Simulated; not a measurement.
## How many bands does the GW gap of MoS2/MoS2/MoS2 (multilayer of trigonal-prismatic sheets) need?

Aim: see how the G0W0 gap of MoS2/MoS2/MoS2 (multilayer of trigonal-prismatic sheets) on PBE moves with empty bands and screening cutoff, and what each rung costs.

Method: G0W0 on PBE, plane waves, PAW.

**1. The starting structure**

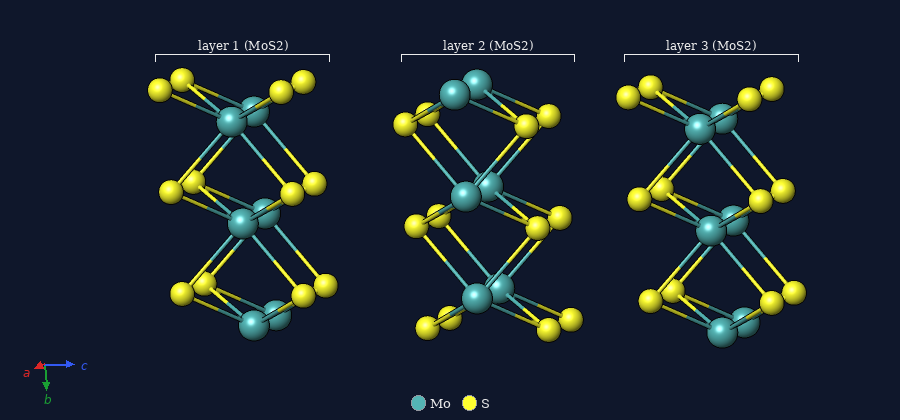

The starting structure, seen from the side, with the c axis across the page (molybdenum teal, sulfur yellow). 2×3×1 cells are drawn.

The cell holds 9 atoms: 3 Mo and 6 S. Cell: a = 3.151 Å, b = 3.151 Å, c = 53.700 Å, α = 90.0°, β = 90.0°, γ = 120.0°. Regions: layer 1 (MoS2), 3 atoms (1 Mo and 2 S); layer 2 (MoS2), 3 atoms (1 Mo and 2 S); layer 3 (MoS2), 3 atoms (1 Mo and 2 S). Vacuum lies along c.

The structure was relaxed with PBE-D3(BJ). The runs that relaxed it are not among those shown. The default PAW set here is soft_2. Its files were made with PBE. The Coulomb interaction is cut off across the vacuum.

**2. 245 empty bands, screening to 38 eV**

G0W0 replaces the xc potential by the self-energy, built once from these orbitals. Only a window of levels is corrected, while the sums run over the empty bands that the input names.

The input, input.yaml:

```yaml
crystal:
  lattice:
    - [3.1509200992, 0.0, 0.0]
    - [-1.5754600496, 2.7287768512, 0.0]
    - [0.0, 0.0, 53.7]
  atoms:
    - { symbol: Mo, position: [0.3333333333, 0.6666666667, 0.3872916355] }
    - { symbol: S, position: [0.6666666667, 0.3333333333, 0.4164551226] }
    - { symbol: S, position: [0.6666666667, 0.3333333333, 0.3580969431] }
    - { symbol: Mo, position: [0.6666666667, 0.3333333333, 0.5] }
    - { symbol: S, position: [0.3333333333, 0.6666666667, 0.5291484204] }
    - { symbol: S, position: [0.3333333333, 0.6666666667, 0.4708515796] }
    - { symbol: Mo, position: [0.3333333333, 0.6666666667, 0.6127083645] }
    - { symbol: S, position: [0.6666666667, 0.3333333333, 0.6419030569] }
    - { symbol: S, position: [0.6666666667, 0.3333333333, 0.5835448774] }
  periodic: [true, true, false]
kpoints:
  mp_grid: { grid: [9, 9, 1] }
hamiltonian:
  xc: pbe
scf:
  occupations: { method: fixed }
gw:
  n_empty_bands: 245
  ecut_chi: 38
  qp_bands: [v3, c3]
  qp_kpoints: band_edges
  screening: { model: contour_deformation }
```

On the command line:

```bash
dft run input.yaml --threads 3 --pin off --max-ram 92160MiB --backend cuda --events-out ev --progress --plain --runs-dir out --devices 1 --max-vram 13GiB  # rebuilt from the run's record
```

Numbers of over 12 decimals in the logs are rounded to 6 here.

Output:

```text
GPUs: using 1 of 1 available (devices: 1).
Engine: dft, x86_64-unknown-linux-gnu
Pseudopotentials: kind: paw
Pseudopotential: Mo, paw, valence charge 14, recommended cutoff 420 eV (normal), Mo.paw
Pseudopotential: S, paw, valence charge 6, recommended cutoff 420 eV (normal), S.paw
Functional definition: PBE
  parameter kappa = 0.804
  parameter beta = 0.066725
  exchange = pbe_x(kappa = kappa, mu = beta*pi^2/3)
  correlation = pbe_c(beta = beta)
device memory: the entry about to start is reckoned to put 4.6 GiB on a device that reports 33.4 GiB free (of which the cap on the GPU budget leaves the run 13.0 GiB)
GPU FFT provider: cuFFT
GPU libraries: cuBLAS 13.8.2, cuFFT 12.4.0, cuSOLVER 12.3.4
Crystal: 9 atoms, lattice volume = 461.721 Å³
Basis set: ecut = 420 eV, 8939 PW (Γ)
Bands: 48, of which v1, the nominal top of the filled ones, is band 39 counted from 1 (38 counted from 0)
Symmetry: 12 space group operations
Space group: P-6m2 (ITA 187), of the structure as read, at distance tolerance 7.7e-5 Å
k-points: 12 of 81 (time reversal used)
Non-local potential: Mo, projectors of the file, l = 0: 3, l = 1: 2, l = 2: 2, l = 3: 1
Non-local potential: S, projectors of the file, l = 0: 2, l = 1: 2, l = 2: 2
PAW form: soft (Blöchl's): semilocal exchange-correlation on the pseudo side does not see the compensation charge
PAW one-centre angular grid: Mo, 590 points (default); XC on 64 Gauss nodes
PAW one-centre angular grid: S, 110 points (default); XC on 64 Gauss nodes
Initial density: superposition of atomic densities (neutral atoms: chi_scale 0, normalization atom), corrected by the library's trained network
Initial wavefunctions: pseudopotential atomic-orbital guess
GPU buffer pool allocated for 207360 grid points (all kernels)
GPU transforms: local potential and band sums: pruned to the plane-wave sphere, on 24×24×360
Functional: x = pbe(κ = 0.804, μ = 0.219515), c = pbe(β = 0.066725)
SCF iter   1: F=—  HF=-20288.267852 eV  |F-HF|=—  |Δ(HF+E_count)|=         —  Δρ=3.43e-3  dr2=1.12e-1  ethr=1.77e-3  ⟨swp⟩=7.3  Hψ=3154  notcnv=0  defer=77
preconditioner: auto → Resta (q_TF=auto, 2.029 Å⁻¹)  ε∞=3.6  [insulator: Δε(μ)=1.031 eV  Ē_g=7.813 eV  n_scr=34 (ndim 8)  ℏωp=12.7 eV  f_vac=0.650  ε∞_Penn≈3.6  vacuum switching on, ρ_ref=4.4e-3 e/Å³]
SCF iter   2: F=—  HF=-20288.282945 eV  |F-HF|=—  |Δ(HF+E_count)|=   1.51e-2  Δρ=2.31e-3  dr2=8.28e-2  ethr=1.44e-4  ⟨swp⟩=4.1  Hψ=1279  notcnv=0  defer=83
SCF iter   3: F=—  HF=-20288.278150 eV  |F-HF|=—  |Δ(HF+E_count)|=   4.79e-3  Δρ=1.51e-3  dr2=3.06e-3  ethr=1.06e-4  ⟨swp⟩=3.4  Hψ=872  notcnv=0  defer=81
SCF iter   4: F=—  HF=-20288.283816 eV  |F-HF|=—  |Δ(HF+E_count)|=   5.67e-3  Δρ=2.50e-4  dr2=6.09e-4  ethr=3.92e-6  ⟨swp⟩=3.4  Hψ=1366  notcnv=0  defer=84
SCF iter   5: F=—  HF=-20288.283805 eV  |F-HF|=—  |Δ(HF+E_count)|=   1.10e-5  Δρ=8.25e-5  dr2=6.85e-5  ethr=7.81e-7  ⟨swp⟩=3.1  Hψ=1136  notcnv=0  defer=83
SCF iter   6: F=—  HF=-20288.283803 eV  |F-HF|=—  |Δ(HF+E_count)|=   2.28e-6  Δρ=5.50e-5  dr2=2.53e-5  ethr=8.78e-8  ⟨swp⟩=3.8  Hψ=1253  notcnv=0  defer=83
SCF iter   7: F=—  HF=-20288.283803 eV  |F-HF|=—  |Δ(HF+E_count)|=   1.20e-7  Δρ=1.12e-5  dr2=1.51e-6  ethr=3.24e-8  ⟨swp⟩=3.2  Hψ=1063  notcnv=0  defer=83
SCF iter   8: F=—  HF=-20288.283803 eV  |F-HF|=—  |Δ(HF+E_count)|=   4.19e-7  Δρ=7.46e-6  dr2=7.16e-7  ethr=1.93e-9  ⟨swp⟩=3.3  Hψ=1301  notcnv=0  defer=83
SCF iter   9: F=—  HF=-20288.283803 eV  |F-HF|=—  |Δ(HF+E_count)|=   1.04e-7  Δρ=3.34e-6  dr2=1.07e-7  ethr=9.18e-10  ⟨swp⟩=2.8  Hψ=948  notcnv=0  defer=81
SCF iter  10: F=-20288.283803 eV  HF=-20288.283803 eV  |F-HF|=1.90e-9  |Δ(HF+E_count)|=   1.83e-9  Δρ=8.81e-7  dr2=5.43e-9  ethr=1.28e-10  ⟨swp⟩=15.9  Hψ=2763  notcnv=0
SCF 1 converged in 10 iterations: F = -20288.283803 eV  dr2 = 5.43e-9
  greatest PAW one-centre occupation: 0.998 electrons in one spin orbital (limit 2), on the Mo atom at site 3 (counted from 0), in its partial waves of l = 0
device memory: the entry about to start is reckoned to put 5.6 GiB (of the 5.7 GiB reckoned in all, the device holds 0.1 GiB already) on a device that reports 33.2 GiB free (of which the cap on the GPU budget leaves the run 12.9 GiB)
NSCF: frozen V_eff on 12 k-points
the band table was solved once the SCF had ended and its energy, with any forces and stress, was formed, with the checks that follow a solve (2955 applications of the Hamiltonian). They found nothing against the state; the energy, forces and stress were not computed again (output.eigenvalues in the input reference)
device memory: the entry about to start is reckoned to put 6.2 GiB on a device that reports 33.4 GiB free (of which the cap on the GPU budget leaves the run 13.0 GiB)
NSCF: frozen V_eff on 12 k-points
G₀W₀ screening: q 1/12
[... further progress lines ...]
device memory: the entry about to start is reckoned to put 1.4 GiB on a device that reports 22.7 GiB free (of which the cap on the GPU budget leaves the run 13.0 GiB)
NSCF: frozen V_eff on 1 k-points
SCF converged after 10 iterations
Free energy (F): -20288.283803 eV
Harris-Foulkes:  -20288.283803 eV  (|F-HF|=1.90e-9)
Internal energy: -20288.283803 eV  (E = F + TS)
E sigma→0 (E₀):  -20288.283803 eV
Fermi energy:    -5.300747 eV
--- Per-component energies (eV) ---
  E_band       = -1729.169492
  E_kinetic    = 1970.670455
  E_local      = -489868.807848  (includes V_loc(G=0)·N_el)
  E_nonlocal   = 597.685887
  E_hartree    = 243623.981933
  E_xc         = -1136.583046
  E_vxc        = -1216.469211  (∫ρ·V_xc dr)
  E_paw        = -13204.739051  (= ΣΔE_a)
  E_vpaw       = -460.209945  (= ΣTr[D̂ρ^β])
  E_aug_tail   = 0.000121  (compensation charges beyond the density's cutoff)
  E_ewald      = 237729.507747
  E_smearing   = -0.000000  (= −TS)
  E_closure    = -0.000000  (closes the sum)
  Σ components = -20288.283803   (vs F -20288.283803, Δ=0.00e0)
--- Band table (eV; the first three rows and the last of 12) ---
  k-point 0: bands = [... 35 lower, -6.9552, -6.2681, -5.6312, -5.3007, -3.1160, -3.1160, -3.0957, -3.0957, ... 5 higher]
  k-point 1: bands = [... 35 lower, -6.6520, -6.2856, -5.8202, -5.6418, -3.3191, -3.2972, -3.2834, -3.2783, ... 5 higher]
  k-point 2: bands = [... 35 lower, -6.8764, -6.5850, -6.4900, -6.4852, -3.9278, -3.7032, -3.5432, -3.4415, ... 5 higher]
  k-point 11: bands = [... 35 lower, -8.0082, -6.0103, -5.9352, -5.8675, -4.1471, -4.1366, -4.1355, -3.3425, ... 5 higher]
--- G₀W₀: contour deformation, 7 samples at zero and on the imaginary axis and 2 off it, 81 q-points, 245 empty bands' worth ---
  eigenvalues of the whole cell's RPA ε∞ on this k-mesh (on a slab, of 1 + 4πα/V) = 1.2847, 5.8700, 5.8700; static W/v taken at q = 0 is 0.310294
  gw.qp_kpoints: band_edges: 11 of 12 stored k-points solved, in 1 pass; an edge of the gap read off the rows below is read off those points alone
    valence top: of the k-points left out ik 8 came nearest to being solved in a further pass, in band 39 (counted from 1, as in the quasiparticle table): it holds the edge there only if its correction is more favourable than any solved in that band by at least 0.924 eV; those differ by 0.275 eV
    conduction bottom: of the k-points left out ik 8 came nearest to being solved in a further pass, in band 40 (counted from 1, as in the quasiparticle table): it holds the edge there only if its correction is more favourable than any solved in that band by at least 0.587 eV; those differ by 0.299 eV
    ik  band        ε_KS         Σx   Σc(E_QP)       V_xc       Z   E_QP_lin       E_QP  E_QP is
     0    37     -6.2681   -18.6549     1.4845   -17.5198  0.7353    -5.9210    -5.9187  root
     0    38     -5.6312   -19.1705     1.4110   -18.1736  0.7442    -5.2194    -5.2170  root
     0    39     -5.3007   -19.5826     1.1319   -18.9627  0.7458    -4.7917    -4.7887  root
     0    40     -3.1160   -13.8096    -3.6613   -18.5105  0.7448    -2.0466    -2.0763  root
     0    41     -3.1160   -13.8096    -3.6613   -18.5105  0.7448    -2.0466    -2.0763  root
     0    42     -3.0957   -13.7650    -3.6565   -18.4675  0.7405    -2.0174    -2.0496  root
     1    37     -6.2856   -18.8920     1.5252   -17.7343  0.7355    -5.9206    -5.9182  root
     1    38     -5.8202   -19.2474     1.5367   -18.1128  0.7435    -5.4205    -5.4181  root
     1    39     -5.6418   -19.4747     1.2953   -18.6575  0.7447    -5.1667    -5.1637  root
     1    40     -3.3191   -13.7073    -3.5534   -18.2099  0.7363    -2.3417    -2.3699  root
     1    41     -3.2972   -13.7571    -3.6599   -18.4147  0.7419    -2.2702    -2.2996  root
     1    42     -3.2834   -13.7125    -3.7256   -18.4759  0.7434    -2.2146    -2.2456  root
     2    37     -6.5850   -19.2760     1.6598   -18.0114  0.7327    -6.1928    -6.1898  root
     2    38     -6.4900   -19.3001     1.6741   -18.0146  0.7351    -6.1042    -6.1015  root
     2    39     -6.4852   -19.3056     1.6074   -18.1140  0.7371    -6.0722    -6.0693  root
     2    40     -3.9278   -13.6143    -3.4631   -17.9972  0.7458    -2.9875    -3.0080  root
     2    41     -3.7032   -13.6917    -3.5477   -18.1931  0.7407    -2.7247    -2.7495  root
     2    42     -3.5432   -14.4036    -3.4773   -18.8897  0.7377    -2.5049    -2.5344  root
     3    37     -7.0306   -18.6551     1.8182   -17.1435  0.7306    -6.7261    -6.7240  root
     3    38     -6.8994   -18.8924     1.7974   -17.4187  0.7316    -6.5779    -6.5757  root
     3    39     -6.8262   -19.0323     1.7538   -17.6374  0.7349    -6.4698    -6.4673  root
     3    40     -3.7788   -14.3094    -3.7234   -19.0269  0.7395    -2.7577    -2.7847  root
     3    41     -3.7163   -15.3854    -3.6881   -20.1766  0.7354    -2.5784    -2.6131  root
     3    42     -3.6433   -15.4153    -3.7051   -20.2332  0.7315    -2.4930    -2.5305  root
[...]
10    41     -3.7911   -15.9944    -3.5114   -20.6132  0.7325    -2.6488    -2.6838  root
    10    42     -3.7185   -16.2074    -3.5657   -20.8968  0.7328    -2.5584    -2.5949  root
    11    37     -6.0103   -19.0585     0.9358   -18.6286  0.7429    -5.5076    -5.5043  root
    11    38     -5.9352   -19.2086     0.9060   -18.8173  0.7403    -5.4240    -5.4206  root
    11    39     -5.8675   -19.3775     0.8944   -19.0329  0.7426    -5.3215    -5.3178  root
    11    40     -4.1471   -16.2284    -3.2546   -20.5851  0.7425    -3.0172    -3.0450  root
    11    41     -4.1366   -16.2201    -3.2544   -20.5896  0.7377    -2.9917    -3.0214  root
    11    42     -4.1355   -16.2163    -3.2539   -20.5853  0.7378    -2.9908    -3.0204  root
```

Wall time 2.3 min (1 × NVIDIA H100 80GB HBM3 (shared by 6 runs) with 3 threads of AMD EPYC 7R13 (Zen 3), shared host); peak memory 1.9 GiB; 3.5 min of CPU time.

This step gave:

```yaml
bands_summed: 284
plane_waves_in_the_screening_matrix: 275
q_points_in_the_mesh: 81
g0w0_gap_on_the_mesh: 1.481 eV
k_of_the_valence_top: 0, 0, 0
k_of_the_conduction_bottom: 0.1111, 0.2222, 0
starting_gap_on_the_mesh: 1.081 eV
z_at_the_valence_top: 0.7458
z_at_the_conduction_bottom: 0.7494
least_direct_g0w0_gap_on_the_computed_points: 2.273 eV
```

The gap on the mesh goes from 1.08 eV to 1.48 eV, a correction of +0.40 eV. Between the two edge states, bare exchange in place of the xc potential would open the gap by 4.87 eV, and correlation takes back 4.47 eV.

**3. 614 empty bands, screening to 70 eV**

Another rung: the empty bands reach about as high as the screening cutoff, so the two stay in balance.

Edit input.yaml of step 2 so:

```diff
@@ -22,5 +22,6 @@
   occupations: { method: fixed }
+  convergence: { dr2_threshold: 1.0e-10 }
 gw:
-  n_empty_bands: 245
-  ecut_chi: 38
+  n_empty_bands: 614
+  ecut_chi: 70.0
   qp_bands: [v3, c3]
```

Output:

```text
GPUs: using 1 of 1 available (devices: 1).
[...]
GPU FFT provider: cuFFT
GPU libraries: cuBLAS 13.8.2, cuFFT 12.4.0, cuSOLVER 12.3.4
Crystal: 9 atoms, lattice volume = 461.721 Å³
Basis set: ecut = 420 eV, 8939 PW (Γ)
Bands: 48, of which v1, the nominal top of the filled ones, is band 39 counted from 1 (38 counted from 0)
Symmetry: 12 space group operations
[...]
k-points: 12 of 81 (time reversal used)
[...]
GPU buffer pool allocated for 207360 grid points (all kernels)
[...]
SCF iter   1: F=—  HF=-20288.267852 eV  |F-HF|=—  |Δ(HF+E_count)|=         —  Δρ=3.43e-3  dr2=1.12e-1  ethr=1.77e-3  ⟨swp⟩=7.3  Hψ=3154  notcnv=0  defer=77
[...]
SCF iter  12: F=-20288.283803 eV  HF=-20288.283803 eV  |F-HF|=2.95e-10  |Δ(HF+E_count)|=  1.71e-10  Δρ=4.98e-8  dr2=1.76e-11  ethr=1.00e-12  ⟨swp⟩=16.5  Hψ=2954  notcnv=0
SCF 1 converged in 12 iterations: F = -20288.283803 eV  dr2 = 1.76e-11
[...]
NSCF: frozen V_eff on 12 k-points
[...]
G₀W₀ screening: q 1/12
[... further progress lines ...]
[...]
SCF converged after 12 iterations
Free energy (F): -20288.283803 eV
[...]
Internal energy: -20288.283803 eV  (E = F + TS)
E sigma→0 (E₀):  -20288.283803 eV
Fermi energy:    -5.300592 eV
[...]
--- Band table (eV; the first three rows and the last of 12) ---
  k-point 0: bands = [... 35 lower, -6.9550, -6.2679, -5.6310, -5.3006, -3.1158, -3.1158, -3.0955, -3.0955, ... 5 higher]
  k-point 1: bands = [... 35 lower, -6.6518, -6.2854, -5.8201, -5.6416, -3.3190, -3.2971, -3.2832, -3.2781, ... 5 higher]
  k-point 2: bands = [... 35 lower, -6.8763, -6.5849, -6.4898, -6.4850, -3.9276, -3.7031, -3.5430, -3.4413, ... 5 higher]
  k-point 11: bands = [... 35 lower, -8.0081, -6.0101, -5.9350, -5.8674, -4.1470, -4.1364, -4.1354, -3.3423, ... 5 higher]
[...]
0    37     -6.2679   -18.6549     1.1778   -17.5198  0.7285    -6.2252    -6.2252  root
     0    38     -5.6310   -19.1705     1.0650   -18.1736  0.7362    -5.5629    -5.5628  root
     0    39     -5.3006   -19.5826     0.7672   -18.9627  0.7374    -5.1535    -5.1532  root
     0    40     -3.1158   -13.8096    -4.0105   -18.5105  0.7365    -2.4139    -2.4254  root
     0    41     -3.1158   -13.8096    -4.0105   -18.5105  0.7365    -2.4139    -2.4254  root
     0    42     -3.0955   -13.7650    -4.0014   -18.4675  0.7320    -2.3821    -2.3944  root
     1    37     -6.2854   -18.8920     1.2115   -17.7342  0.7284    -6.2318    -6.2317  root
     1    38     -5.8201   -19.2474     1.1943   -18.1128  0.7355    -5.7603    -5.7603  root
[...]
11    39     -5.8674   -19.3775     0.5382   -19.0329  0.7349    -5.6743    -5.6738  root
    11    40     -4.1470   -16.2284    -3.6305   -20.5851  0.7343    -3.4103    -3.4208  root
    11    41     -4.1364   -16.2201    -3.6272   -20.5896  0.7296    -3.3823    -3.3941  root
    11    42     -4.1354   -16.2163    -3.6269   -20.5853  0.7296    -3.3815    -3.3933  root
```

Elapsed: 5 min, on 1 × NVIDIA H100 80GB HBM3 (shared by 6 runs) with 3 threads; peak memory 3.4 GiB; 8.3 min of CPU time.

This step gave:

```yaml
bands_summed: 653
plane_waves_in_the_screening_matrix: 601
q_points_in_the_mesh: 81
g0w0_gap_on_the_mesh: 1.532 eV
k_of_the_valence_top: 0, 0, 0
k_of_the_conduction_bottom: 0.1111, 0.2222, 0
starting_gap_on_the_mesh: 1.081 eV
z_at_the_valence_top: 0.7374
z_at_the_conduction_bottom: 0.7420
least_direct_g0w0_gap_on_the_computed_points: 2.253 eV
```

Against the run with 9×9×1 mesh, 245 empty bands, screening to 38 eV, the gap moves by +0.05 eV.

**4. Convergence and cost**

Times are wall times on 1 × NVIDIA H100 80GB HBM3 (shared by 6 runs) with 3 threads of AMD EPYC 7R13 (Zen 3), shared host, good to a factor of about two.

| mesh | files | frequency | bands summed | cutoff (eV) | start (eV) | G0W0 (eV) | time | host memory (GiB) |
| --- | --- | --- | --- | --- | --- | --- | --- | --- |
| 9×9×1 | default PAW | contour deformation | 284 | 38 | 1.081 | 1.481 | 2.3 min | 1.9 |
| 9×9×1 | default PAW | contour deformation | 653 | 70 | 1.081 | 1.532 | 5 min | 3.4 |

How the two edges are built up, in eV (the quasiparticle level is the starting level plus Σx plus Σc less Vxc):

| run | edge | start | Σx | Σc | Vxc | Z | QP |
| --- | --- | --- | --- | --- | --- | --- | --- |
| 284 bands | valence top | -5.30 | -19.58 | 1.13 | -18.96 | 0.75 | -4.79 |
| 284 bands | conduction bottom | -4.22 | -13.68 | -3.34 | -17.93 | 0.75 | -3.31 |
| 653 bands | valence top | -5.30 | -19.58 | 0.77 | -18.96 | 0.74 | -5.15 |
| 653 bands | conduction bottom | -4.22 | -13.68 | -3.65 | -17.93 | 0.74 | -3.62 |

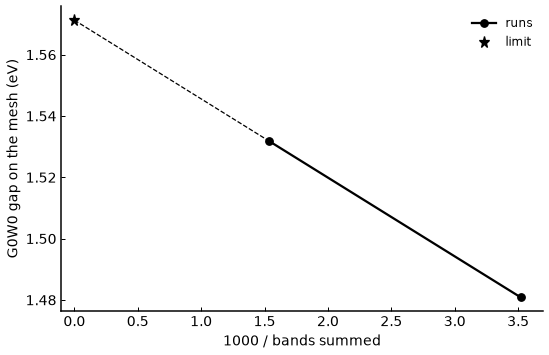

The gap against one over the number of bands; the dashed line carries the two highest rungs to the limit.

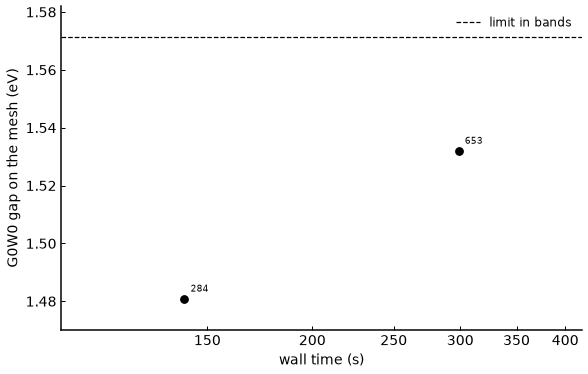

Result against wall time.

**5. Summary of results**

```json
{"284 bands, 38 eV": "1.481 eV", "653 bands, 70 eV": "1.532 eV", "estimated limit in bands and cutoff": "1.57 eV", "mesh and start": "9×9×1, PBE"}
```

In words: A line in one over the bands through the two rungs gives 1.57 eV, +0.04 eV from the top rung; with two points alone it is an unchecked estimate. The rungs stand 0.09 eV (284 bands) and 0.04 eV (653 bands) from it. From 284 to 653 bands the gap moves by +0.05 eV while the time grows 2.1-fold. Σc changes by −0.36 eV at the valence top and −0.31 eV at the conduction bottom, so the levels themselves move more than the gap between them. The 9×9×1 mesh misses a band edge: over a band path and its finer mesh (run apart) the PBE gap is 1.01 eV, so the G0W0 gap over the zone may lie about 0.08 eV below its value on the mesh. The mesh in the plane is coarse for a sheet; gap and any exciton binding can still move on denser ones. The many-body steps are scalar-relativistic: spin-orbit coupling is not in them.

[Paths, hosts, dates, memory and timing lines, banners, echoed tables and standing remarks are left out of the program output.]

[Logs are printed without paths, hosts, clocks, repeated set-up lines and the standing remarks that a program may print on its own settings, such as how far it seeks lower states.]

[Runs of the session that timed out or met a known fault of the program may be left out.]

[Cells called generated may have been cut or substituted from an entry of the Crystallography Open Database or the Materials Project.]

[Hosts, paths, dates, database ids (printed as entryN), source tags and the programs' standing remarks are cut or masked in the printed files.]
